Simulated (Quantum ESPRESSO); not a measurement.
## Run report: WS2, single-point calculation (part 1 of 3)

System: WS2 (6 atoms in the cell).
Method: Kohn-Sham DFT of a periodic cell, PBE, DFT+U, GBRV 1.5 PBE, spin-polarised (Quantum ESPRESSO 7.5).

The structure was built on a prototype by a generator; it need not be a known phase.

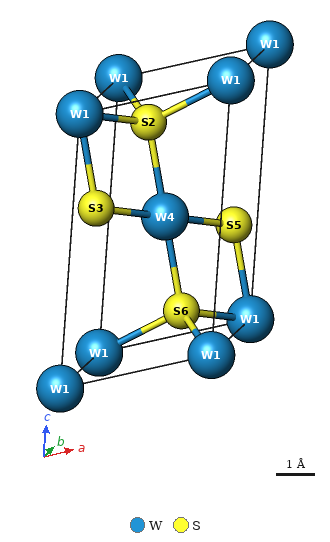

*The input geometry (ball-and-stick view of the reduced cell, seen slightly off an axis; atoms are numbered from 1 in the order of the input). An atom can appear more than once, as a periodic image.*

Near neighbours in the periodic cell (some may lie outside the picture): W has 8 S at 2.60 Å; S has 4 W at 2.60 Å.

Input file
```
&CONTROL
  calculation = 'scf'
  prefix = 'pwscf'
  outdir = './tmp'
  pseudo_dir = './pseudo'
  tprnfor = .true.
  tstress = .true.
  disk_io = 'low'
/
&SYSTEM
  ibrav = 0
  nat = 6
  ntyp = 4
  ecutwfc = 56
  ecutrho = 448
  nbnd = 39
  occupations = 'smearing'
  smearing = 'gaussian'
  degauss = 0.00367493
  nspin = 2
  starting_magnetization(1) = 0.1429
  starting_magnetization(2) = 0
  starting_magnetization(3) = -0.1429
  starting_magnetization(4) = -0
/
&ELECTRONS
  conv_thr = 2.4d-07
  electron_maxstep = 100
  mixing_beta = 0.7
  mixing_ndim = 20
/
ATOMIC_SPECIES
W1   183.8400 w_pbe_v1.2.uspp.F.UPF
S1    32.0600 s_pbe_v1.4.uspp.F.UPF
W2   183.8400 w_pbe_v1.2.uspp.F.UPF
S2    32.0600 s_pbe_v1.4.uspp.F.UPF
CELL_PARAMETERS angstrom
   0.0000000000    3.0079352200    3.0079352200
   6.0158704400    0.0000000000    6.0158704400
   3.0079352200    3.0079352200    0.0000000000
ATOMIC_POSITIONS crystal
W1     0.0000000000    0.0000000000    0.0000000000
S1     0.2500000000    0.1250000000    0.2500000000
S1     0.7500000000    0.3750000000    0.7500000000
W2     0.0000000000    0.5000000000    0.0000000000
S2     0.2500000000    0.6250000000    0.2500000000
S2     0.7500000000    0.8750000000    0.7500000000
K_POINTS automatic
6 6 6 0 0 0
HUBBARD {ortho-atomic}
U W1-5d 2.0
U W2-5d 2.0
```

File pp_density.in
```
&INPUTPP
  prefix = 'pwscf'
  outdir = './tmp'
  filplot = 'density.dat'
  plot_num = 0
/
&PLOT
  nfile = 1
  filepp(1) = 'density.dat'
  iflag = 3
  output_format = 6
  fileout = 'density.cube'
/
```

File pp_potential.in
```
&INPUTPP
  prefix = 'pwscf'
  outdir = './tmp'
  filplot = 'potential.dat'
  plot_num = 11
/
&PLOT
  nfile = 1
  filepp(1) = 'potential.dat'
  iflag = 3
  output_format = 6
  fileout = 'potential.cube'
/
```

File pp_spin.in
```
&INPUTPP
  prefix = 'pwscf'
  outdir = './tmp'
  filplot = 'spin.dat'
  plot_num = 6
/
&PLOT
  nfile = 1
  filepp(1) = 'spin.dat'
  iflag = 3
  output_format = 6
  fileout = 'spin.cube'
/
```

Machine: 2 threads of Arm Neoverse V2, 24 GiB of memory available, shared host.

Launch command:
```bash
OMP_NUM_THREADS=1 mpirun -n 2 pw.x -nk 2 -in pw.in > pw.out
OMP_NUM_THREADS=1 mpirun -n 1 pp.x -in pp_density.in > pp_density.out
OMP_NUM_THREADS=1 mpirun -n 1 pp.x -in pp_potential.in > pp_potential.out
OMP_NUM_THREADS=1 mpirun -n 1 pp.x -in pp_spin.in > pp_spin.out
```

What the program printed
```
This program is part of the open-source Quantum ESPRESSO suite
     for quantum simulation of materials; please cite
         "P. Giannozzi et al., J. Phys.:Condens. Matter 21 395502 (2009);
         "P. Giannozzi et al., J. Phys.:Condens. Matter 29 465901 (2017);
         "P. Giannozzi et al., J. Chem. Phys. 152 154105 (2020);
          URL
     in publications or presentations arising from this work. More details at

     Message from routine setup:
     using ibrav=0 with symmetry is DISCOURAGED, use correct ibrav instead

     K-points division:     npool     =       2
     Subspace diagonalization in iterative solution of the eigenvalue problem:
     a serial algorithm will be used

     G-vector sticks info
     --------------------
     sticks:   dense  smooth     PW     G-vecs:    dense   smooth      PW
     Sum        3991    2005    583               117563    41625    6501

     Using Slab Decomposition

     bravais-lattice index     =            0
     lattice parameter (alat)  =       8.0386  a.u.
     unit-cell volume          =     734.6188 (a.u.)^3
     number of atoms/cell      =            6
     number of atomic types    =            4
     number of electrons       =        52.00
     number of Kohn-Sham states=           39
     kinetic-energy cutoff     =      56.0000  Ry
     charge density cutoff     =     448.0000  Ry
     scf convergence threshold =      2.4E-07
     mixing beta               =       0.7000
     number of iterations used =           20  plain     mixing
     Exchange-correlation=  SLA  PW   PBX  PBC
                           (   1   4   3   4   0   0   0)
     Hubbard projectors: ortho-atomic
     Hubbard parameters of DFT+U (Dudarev formulation) in eV:
     U(W1-5d) =  2.0000
     U(W2-5d) =  2.0000

     Internal variables: lda_plus_u =T, lda_plus_u_kind = 0

     Internal variables: orbital_resolved =F, hub_pot_fix =F, apply_U = F

     celldm(1)=   8.038636  celldm(2)=   0.000000  celldm(3)=   0.000000
     celldm(4)=   0.000000  celldm(5)=   0.000000  celldm(6)=   0.000000

     crystal axes: (cart. coord. in units of alat)
               a(1) = (   0.000000   0.707107   0.707107 )
               a(2) = (   1.414214   0.000000   1.414214 )
               a(3) = (   0.707107   0.707107   0.000000 )

     reciprocal axes: (cart. coord. in units 2 pi/alat)
               b(1) = ( -0.707107  0.707107  0.707107 )
               b(2) = (  0.353553 -0.353553  0.353553 )
               b(3) = (  0.707107  0.707107 -0.707107 )

     PseudoPot. # 1 for W  read from file:
     w_pbe_v1.2.uspp.F.UPF
     Pseudo is Ultrasoft + core correction, Zval = 14.0
     Generated by new atomic code, or converted to UPF format
     Using radial grid of  923 points,  8 beta functions with:
                l(1) =   0
                l(2) =   0
                l(3) =   0
                l(4) =   1
                l(5) =   1
                l(6) =   2
                l(7) =   2
                l(8) =   3
     Q(r) pseudized with  6 coefficients,  rinner =    1.350   1.350   1.350
                                                       1.350   1.350   1.350
                                                       1.350

     PseudoPot. # 2 for S  read from file:
     s_pbe_v1.4.uspp.F.UPF
     Pseudo is Ultrasoft + core correction, Zval =  6.0
     Generated by new atomic code, or converted to UPF format
     Using radial grid of  907 points,  6 beta functions with:
                l(1) =   0
                l(2) =   0
                l(3) =   1
                l(4) =   1
                l(5) =   2
                l(6) =   2
     Q(r) pseudized with  8 coefficients,  rinner =    1.300   1.300   1.300
                                                       1.300   1.300

     PseudoPot. # 3 for W  read from file:
     w_pbe_v1.2.uspp.F.UPF
     Pseudo is Ultrasoft + core correction, Zval = 14.0
     Generated by new atomic code, or converted to UPF format
     Using radial grid of  923 points,  8 beta functions with:
                l(1) =   0
                l(2) =   0
                l(3) =   0
                l(4) =   1
                l(5) =   1
                l(6) =   2
                l(7) =   2
                l(8) =   3
     Q(r) pseudized with  6 coefficients,  rinner =    1.350   1.350   1.350
                                                       1.350   1.350   1.350
                                                       1.350

     PseudoPot. # 4 for S  read from file:
     s_pbe_v1.4.uspp.F.UPF
     Pseudo is Ultrasoft + core correction, Zval =  6.0
     Generated by new atomic code, or converted to UPF format
     Using radial grid of  907 points,  6 beta functions with:
                l(1) =   0
                l(2) =   0
                l(3) =   1
                l(4) =   1
                l(5) =   2
                l(6) =   2
     Q(r) pseudized with  8 coefficients,  rinner =    1.300   1.300   1.300
                                                       1.300   1.300

     atomic species   valence    mass     pseudopotential
     W1               14.00   183.84000     W ( 1.00)
     S1                6.00    32.06000     S ( 1.00)
     W2               14.00   183.84000     W ( 1.00)
     S2                6.00    32.06000     S ( 1.00)

     Starting magnetic structure
     atomic species   magnetization
     W1              0.143
     S1              0.000
     W2             -0.143
     S2             -0.000

      6 Sym. Ops. (no inversion) found

   Cartesian axes

     site n.     atom                  positions (alat units)
         1        W1     tau(   1) = (   0.0000000   0.0000000   0.0000000  )
         2        S1     tau(   2) = (   0.3535534   0.3535534   0.3535534  )
         3        S1     tau(   3) = (   1.0606602   1.0606602   1.0606602  )
         4        W2     tau(   4) = (   0.7071068   0.0000000   0.7071068  )
         5        S2     tau(   5) = (   1.0606602   0.3535534   1.0606602  )
         6        S2     tau(   6) = (   1.7677670   1.0606602   1.7677670  )

     number of k points=    32  Gaussian smearing, width (Ry)=  0.0037
                       cart. coord. in units 2pi/alat
        k(    1) = (   0.0000000   0.0000000   0.0000000), wk =   0.0046296
        k(    2) = (   0.1178511   0.1178511  -0.1178511), wk =   0.0277778
        k(    3) = (   0.2357023   0.2357023  -0.2357023), wk =   0.0277778
        k(    4) = (  -0.3535534  -0.3535534   0.3535534), wk =   0.0138889
        k(    5) = (   0.0589256  -0.0589256   0.0589256), wk =   0.0092593
        k(    6) = (   0.1767767   0.0589256  -0.0589256), wk =   0.0277778
        k(    7) = (   0.2946278   0.1767767  -0.1767767), wk =   0.0277778
        k(    8) = (  -0.2946278  -0.4124790   0.4124790), wk =   0.0277778
        k(    9) = (  -0.1767767  -0.2946278   0.2946278), wk =   0.0277778
        k(   10) = (  -0.0589256  -0.1767767   0.1767767), wk =   0.0277778
        k(   11) = (   0.1178511  -0.1178511   0.1178511), wk =   0.0092593
        k(   12) = (   0.2357023   0.0000000  -0.0000000), wk =   0.0277778
        k(   13) = (   0.3535534   0.1178511  -0.1178511), wk =   0.0277778
        k(   14) = (  -0.2357023  -0.4714045   0.4714045), wk =   0.0277778
        k(   15) = (  -0.1178511  -0.3535534   0.3535534), wk =   0.0277778
        k(   16) = (   0.0000000  -0.2357023   0.2357023), wk =   0.0277778
        k(   17) = (  -0.1767767   0.1767767  -0.1767767), wk =   0.0046296
        k(   18) = (  -0.0589256   0.2946278  -0.2946278), wk =   0.0277778
        k(   19) = (   0.0589256   0.4124790  -0.4124790), wk =   0.0277778
        k(   20) = (  -0.5303301  -0.1767767   0.1767767), wk =   0.0138889
        k(   21) = (   0.1178511   0.3535534  -0.1178511), wk =   0.0555556
        k(   22) = (  -0.4714045  -0.2357023   0.4714045), wk =   0.0555556
        k(   23) = (  -0.3535534  -0.1178511   0.3535534), wk =   0.0555556
        k(   24) = (  -0.2357023   0.0000000   0.2357023), wk =   0.0277778
        k(   25) = (   0.1767767   0.2946278  -0.0589256), wk =   0.0555556
        k(   26) = (  -0.4124790  -0.2946278   0.5303301), wk =   0.0555556
        k(   27) = (  -0.6481812  -0.0589256   0.2946278), wk =   0.0555556
        k(   28) = (  -0.5303301   0.0589256   0.1767767), wk =   0.0555556
        k(   29) = (  -0.4124790   0.1767767   0.0589256), wk =   0.0277778
        k(   30) = (  -0.5892557  -0.1178511   0.3535534), wk =   0.0555556
        k(   31) = (  -0.4714045  -0.0000000   0.4714045), wk =   0.0277778
        k(   32) = (  -0.4124790  -0.0589256   0.5303301), wk =   0.0277778

     Dense  grid:   117563 G-vectors     FFT dimensions: (  60, 120,  60)

     Smooth grid:    41625 G-vectors     FFT dimensions: (  40,  80,  40)

     Generating pointlists ...
     new r_m :   0.2526 (alat units)  2.0306 (a.u.) for type    1
     new r_m :   0.2526 (alat units)  2.0306 (a.u.) for type    2
     new r_m :   0.2526 (alat units)  2.0306 (a.u.) for type    3
     new r_m :   0.2526 (alat units)  2.0306 (a.u.) for type    4

     Initial potential from superposition of free atoms

     starting charge      51.7992, renormalised to      52.0000

     negative rho (up, down):  6.417E-02 6.417E-02

     STARTING HUBBARD OCCUPATIONS:

     =================== HUBBARD OCCUPATIONS ===================
     ------------------------ ATOM    1 ------------------------
     Tr[ns(  1)] (up, down, total) =   3.90000  0.00000  3.90000
     Atomic magnetic moment for atom   1 =   3.90000
     SPIN  1
     eigenvalues:
       0.780  0.780  0.780  0.780  0.780
     eigenvectors (columns):
       1.000  0.000  0.000  0.000  0.000
       0.000  1.000  0.000  0.000  0.000
       0.000  0.000  1.000  0.000  0.000
       0.000  0.000  0.000  1.000  0.000
       0.000  0.000  0.000  0.000  1.000
     occupation matrix ns (before diag.):
       0.780  0.000  0.000  0.000  0.000
       0.000  0.780  0.000  0.000  0.000
       0.000  0.000  0.780  0.000  0.000
       0.000  0.000  0.000  0.780  0.000
       0.000  0.000  0.000  0.000  0.780
     SPIN  2
     eigenvalues:
       0.000  0.000  0.000  0.000  0.000
     eigenvectors (columns):
       1.000  0.000  0.000  0.000  0.000
       0.000  1.000  0.000  0.000  0.000
       0.000  0.000  1.000  0.000  0.000
       0.000  0.000  0.000  1.000  0.000
       0.000  0.000  0.000  0.000  1.000
     occupation matrix ns (before diag.):
       0.000  0.000  0.000  0.000  0.000
       0.000  0.000  0.000  0.000  0.000
       0.000  0.000  0.000  0.000  0.000
       0.000  0.000  0.000  0.000  0.000
       0.000  0.000  0.000  0.000  0.000
     ------------------------ ATOM    4 ------------------------
     Tr[ns(  4)] (up, down, total) =   0.00000  3.90000  3.90000
     Atomic magnetic moment for atom   4 =  -3.90000
     SPIN  1
     eigenvalues:
       0.000  0.000  0.000  0.000  0.000
     eigenvectors (columns):
       1.000  0.000  0.000  0.000  0.000
       0.000  1.000  0.000  0.000  0.000
       0.000  0.000  1.000  0.000  0.000
       0.000  0.000  0.000  1.000  0.000
       0.000  0.000  0.000  0.000  1.000
     occupation matrix ns (before diag.):
       0.000  0.000  0.000  0.000  0.000
       0.000  0.000  0.000  0.000  0.000
       0.000  0.000  0.000  0.000  0.000
       0.000  0.000  0.000  0.000  0.000
       0.000  0.000  0.000  0.000  0.000
     SPIN  2
     eigenvalues:
       0.780  0.780  0.780  0.780  0.780
     eigenvectors (columns):
       1.000  0.000  0.000  0.000  0.000
       0.000  1.000  0.000  0.000  0.000
       0.000  0.000  1.000  0.000  0.000
       0.000  0.000  0.000  1.000  0.000
       0.000  0.000  0.000  0.000  1.000
     occupation matrix ns (before diag.):
       0.780  0.000  0.000  0.000  0.000
       0.000  0.780  0.000  0.000  0.000
       0.000  0.000  0.780  0.000  0.000
       0.000  0.000  0.000  0.780  0.000
       0.000  0.000  0.000  0.000  0.780

     Number of occupied Hubbard levels =    7.8000

     Atomic wfc used for Hubbard projectors are orthogonalized

     Starting wfcs are   42 randomized atomic wfcs

     Self-consistent Calculation

     iteration #  1     ecut=    56.00 Ry     beta= 0.70
     Davidson diagonalization with overlap
     ethr =  1.00E-02,  avg # of iterations =  4.3

     =================== HUBBARD OCCUPATIONS ===================
     ------------------------ ATOM    1 ------------------------
     Tr[ns(  1)] (up, down, total) =   3.14171  0.98393  4.12564
     Atomic magnetic moment for atom   1 =   2.15778
     SPIN  1
     eigenvalues:
       0.436  0.440  0.440  0.912  0.912
     eigenvectors (columns):
       0.000  0.005  0.007  0.217  0.976
       0.577 -0.812  0.085  0.006  0.002
      -0.577 -0.333  0.746  0.005 -0.004
       0.000  0.007 -0.005  0.976 -0.217
       0.577  0.479  0.661 -0.001 -0.006
     occupation matrix ns (before diag.):
       0.912  0.002 -0.002 -0.000 -0.003
       0.002  0.439  0.001  0.003 -0.001
      -0.002  0.001  0.439  0.003  0.001
      -0.000  0.003  0.003  0.912 -0.000
      -0.003 -0.001  0.001 -0.000  0.439
     SPIN  2
     eigenvalues:
       0.080  0.080  0.271  0.276  0.276
     eigenvectors (columns):
       0.385 -0.923  0.000  0.004  0.007
       0.006 -0.001  0.577 -0.816  0.030
       0.004  0.005 -0.577 -0.382  0.721
       0.923  0.385 -0.000  0.007 -0.004
      -0.002  0.006  0.577  0.434  0.692
     occupation matrix ns (before diag.):
       0.080 -0.001  0.001 -0.000  0.001
      -0.001  0.274  0.002 -0.001 -0.002
       0.001  0.002  0.274 -0.001  0.002
      -0.000 -0.001 -0.001  0.080 -0.000
       0.001 -0.002  0.002 -0.000  0.274
     ------------------------ ATOM    4 ------------------------
     Tr[ns(  4)] (up, down, total) =   0.98386  3.14162  4.12548
     Atomic magnetic moment for atom   4 =  -2.15776
     SPIN  1
     eigenvalues:
       0.080  0.080  0.271  0.276  0.276
     eigenvectors (columns):
      -0.537 -0.844  0.000  0.004  0.007
      -0.006  0.000  0.577 -0.816  0.032
      -0.003  0.006 -0.577 -0.380  0.722
      -0.844  0.537 -0.000  0.007 -0.004
       0.003  0.005  0.577  0.436  0.691
     occupation matrix ns (before diag.):
       0.080 -0.001  0.001 -0.000  0.001
      -0.001  0.274  0.002 -0.001 -0.002
       0.001  0.002  0.274 -0.001  0.002
      -0.000 -0.001 -0.001  0.080 -0.000
       0.001 -0.002  0.002 -0.000  0.274
     SPIN  2
     eigenvalues:
       0.436  0.440  0.440  0.912  0.912
     eigenvectors (columns):
       0.000  0.004  0.007  0.316  0.949
       0.577 -0.816 -0.039  0.006  0.001
      -0.577 -0.442  0.687  0.004 -0.005
       0.000  0.007 -0.004  0.949 -0.316
       0.577  0.374  0.726 -0.002 -0.006
     occupation matrix ns (before diag.):
       0.912  0.002 -0.002 -0.000 -0.003
       0.002  0.439  0.001  0.003 -0.001
      -0.002  0.001  0.439  0.003  0.001
      -0.000  0.003  0.003  0.912 -0.000
      -0.003 -0.001  0.001 -0.000  0.439

     Number of occupied Hubbard levels =    8.2511

     Threshold (ethr) on eigenvalues was too large:
     Diagonalizing with lowered threshold

     Davidson diagonalization with overlap
     ethr =  7.15E-04,  avg # of iterations =  1.6

     negative rho (up, down):  6.674E-02 6.674E-02

     total energy              =    -414.22193431 Ry
     estimated scf accuracy    <       0.37715169 Ry

     total magnetization       =    -0.00 Bohr mag/cell
     absolute magnetization    =     4.49 Bohr mag/cell

     iteration #  2     ecut=    56.00 Ry     beta= 0.70
     Davidson diagonalization with overlap
     ethr =  7.25E-04,  avg # of iterations =  2.2

     negative rho (up, down):  6.817E-02 6.817E-02

     total energy              =    -414.16446720 Ry
     estimated scf accuracy    <       1.43041240 Ry

     total magnetization       =     0.00 Bohr mag/cell
     absolute magnetization    =     4.03 Bohr mag/cell

     iteration #  3     ecut=    56.00 Ry     beta= 0.70
     Davidson diagonalization with overlap
     ethr =  7.25E-04,  avg # of iterations =  2.0

     negative rho (up, down):  6.906E-02 6.906E-02

     total energy              =    -414.41318601 Ry
     estimated scf accuracy    <       0.01931371 Ry

     total magnetization       =    -0.00 Bohr mag/cell
     absolute magnetization    =     4.24 Bohr mag/cell

     iteration #  4     ecut=    56.00 Ry     beta= 0.70
     Davidson diagonalization with overlap
     ethr =  3.71E-05,  avg # of iterations =  7.0

     negative rho (up, down):  6.909E-02 6.909E-02

     total energy              =    -414.41717843 Ry
     estimated scf accuracy    <       0.00033505 Ry

     total magnetization       =     0.00 Bohr mag/cell
     absolute magnetization    =     4.23 Bohr mag/cell

     iteration #  5     ecut=    56.00 Ry     beta= 0.70
     Davidson diagonalization with overlap
     ethr =  6.44E-07,  avg # of iterations =  7.8
```

Cost: the PBE+U single point behind this (6 atoms in its input) needed 3.7 min of wall time on 2 MPI ranks of Arm Neoverse V2. The machine was shared, so the time is rough.
